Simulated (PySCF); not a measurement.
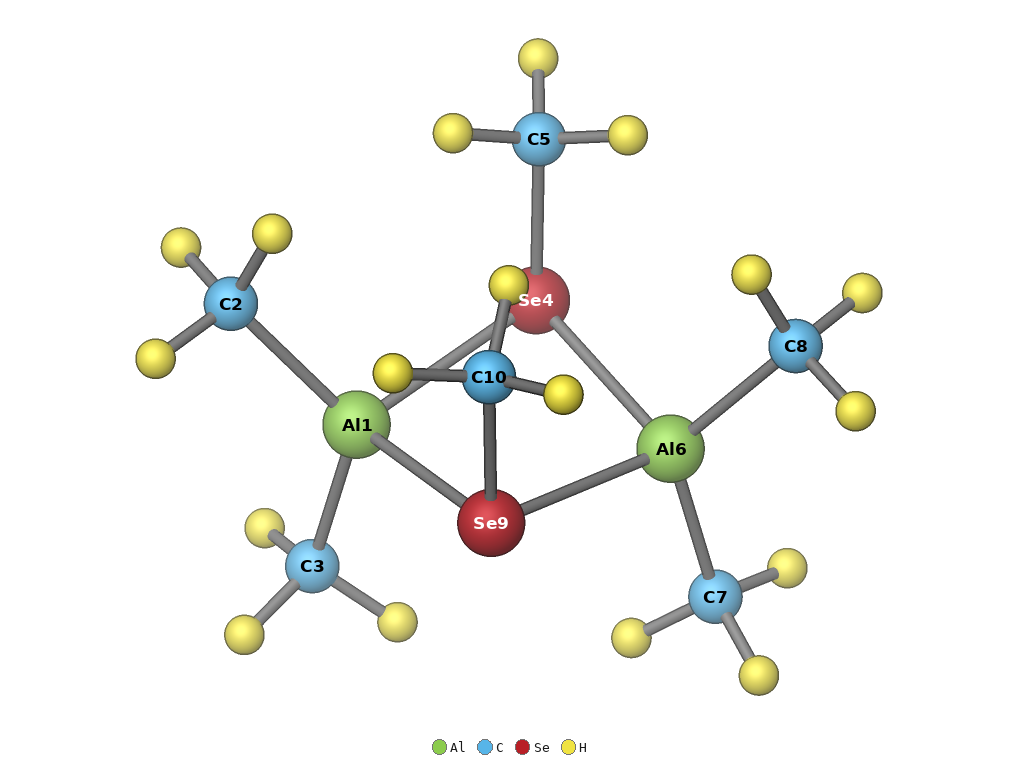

Distant atoms are faded towards the background colour. The computed structure is the end point of a PBE0-D3(BJ)/def2-SVP optimisation. No frequency run is at hand to confirm it as a minimum.

Q: How is the 4-membered ring Al1–Se4–Al6–Se9 puckered?

A: It is puckered (butterfly). The Cremer–Pople amplitude Q is 0.33 Å.

Q: Give the torsion angles round the ring, beginning with the bond from its second to its third atom.

A: −15°, 15°, −15°, 15°.

Timing: the PBE0-D3(BJ)/def2-SVP geometry optimisation behind this (28 atoms in its input) took 8 min (wall time) on 2 threads of Intel Xeon 6975P-C, with a peak memory of 2.3 GiB. The host was shared with other jobs, which can slow a run.
